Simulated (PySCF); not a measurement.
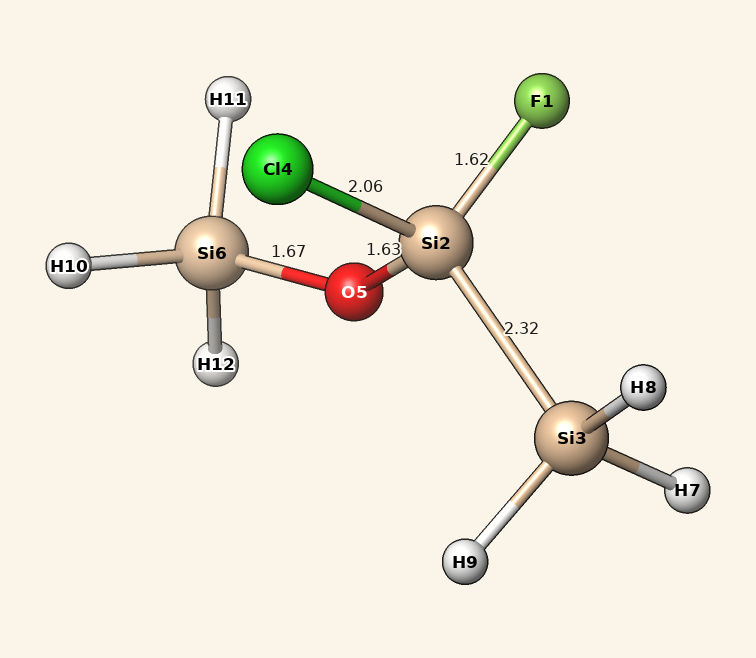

Bond lengths are marked in Å; every bond is drawn as one stick. Computed geometry: PBE0-D3(BJ)/def2-SVP optimisation. No frequency run is at hand to confirm it as a minimum.

> Which of the marked bonds are single, double, triple or aromatic?

F1–Si2 single; Si2–Si3 single; Si2–Cl4 single; Si2–O5 single; O5–Si6 single.

> Write the SMILES.

F[Si@@]([SiH3])(Cl)O[SiH3]

Cost: the PBE0-D3(BJ)/def2-SVP geometry optimisation behind this (12 atoms in its input) took 75 s on one thread (processor not recorded).
